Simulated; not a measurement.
# C2H2FSe (SMILES FC1=[Se+]C1) (charge +1): what the fields show

```xyz
6

C    -0.7924   -0.5304   -0.1921
C     0.1880   -0.1984    0.7983
F     0.6617    0.8458    1.3261
Se    0.3512   -1.9503    0.8624
H    -0.5411   -0.4502   -1.2610
H    -1.8614   -0.5245    0.0708
```

Geometry: r2SCAN-D4/def2-SVP.

Level of theory: isolated molecule in a Gaussian basis; Kohn-Sham density functional theory, functional PBE0.

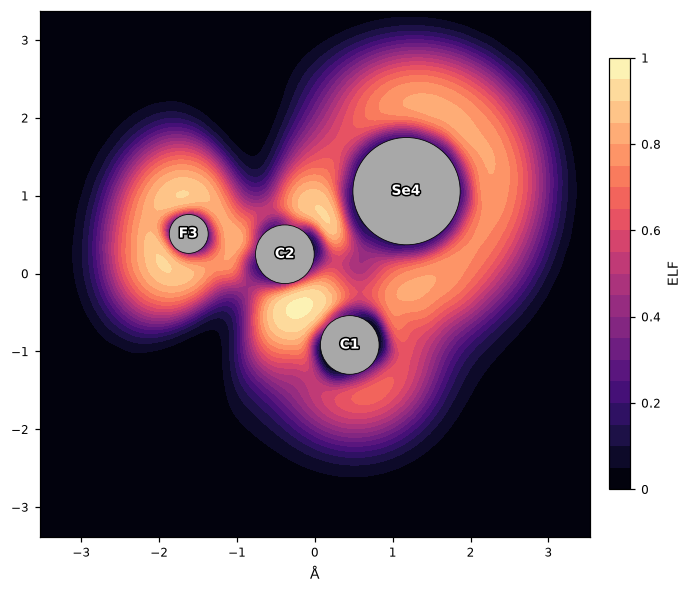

Figure 1. Electron localisation function on the plane of atoms C1, C2 and Se4. Grey discs cover the atomic cores.

What does the map show?

Answer.
- The section cuts through C, F and Se sites.
- C–F (1.26 Å): the ELF peaks at about 0.85 between the atoms (a polar covalent bond).
- C–C (1.43 Å): the ELF peaks at about 0.95 between the atoms (localised, covalent bonding).
- C–Se (1.76 Å): the ELF peaks at about 0.85 between the atoms: a covalent bond.
- The ELF also peaks beside F3 and Se4, away from the bonds: lone-pair regions.

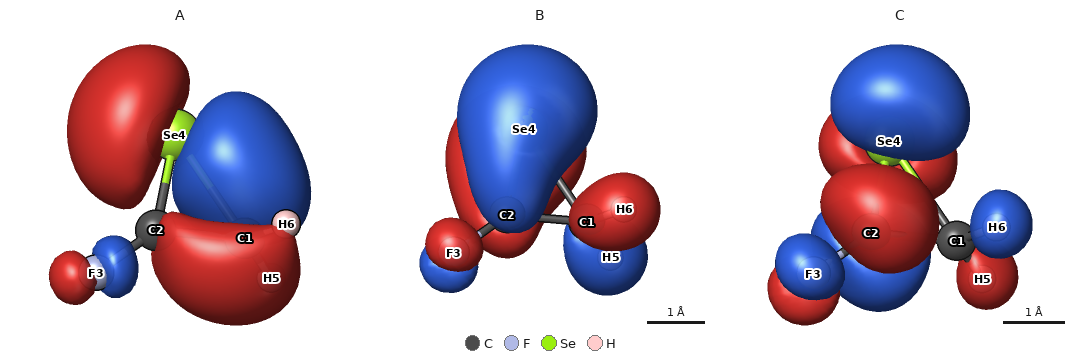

Figure 2. Three frontier orbitals at ±0.1 Å⁻³ᐟ² (red and blue are the two phases), in no order.

Which picture is the HOMO−1, the HOMO and the LUMO?

Answer. A is the HOMO−1 (−15.71 eV). It lies mainly on Se4 (about 50 %), C1 (about 30 %) and C2 (about 10 %). B is the HOMO (−14.55 eV). By Hirshfeld shares it lies mainly on Se4 (about 65 %), C2 (about 15 %) and C1 (about 10 %). C is the LUMO (−9.01 eV). Its weight (Hirshfeld) is mainly on C2 (about 40 %), Se4 (about 35 %) and F3 (about 10 %); π-antibonding (π*) across C2–Se4.

What is the HOMO–LUMO gap?

Answer. 5.54 eV between the orbital energies.

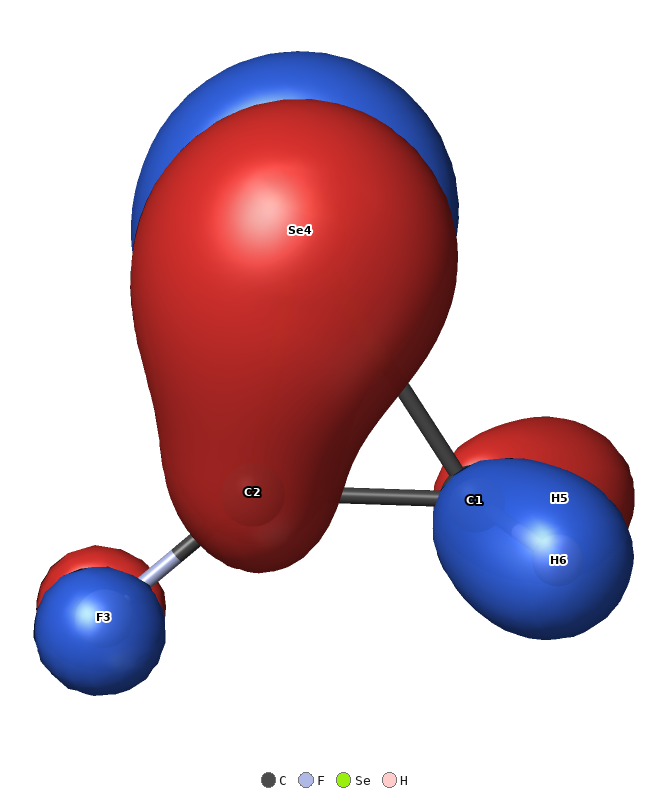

Figure 3. The HOMO at ±0.15 Å⁻³ᐟ² (blue and red are the two phases), seen at a tilt.

What is the character of this orbital?

Answer. By Hirshfeld shares it lies mainly on Se4 (about 65 %), C2 (about 15 %) and C1 (about 10 %). Its energy is −14.55 eV.

Time and hardware: the run behind this (6 atoms in its input) needed 5.7 s of wall time on 2 threads of Arm Neoverse V1. Launch command: `dft run input.yaml --threads 2 --pin off --max-ram 4350MiB --events-out events.jsonl --progress --plain --runs-dir runs`. The host was shared, so the time is rough. The program was a development build.
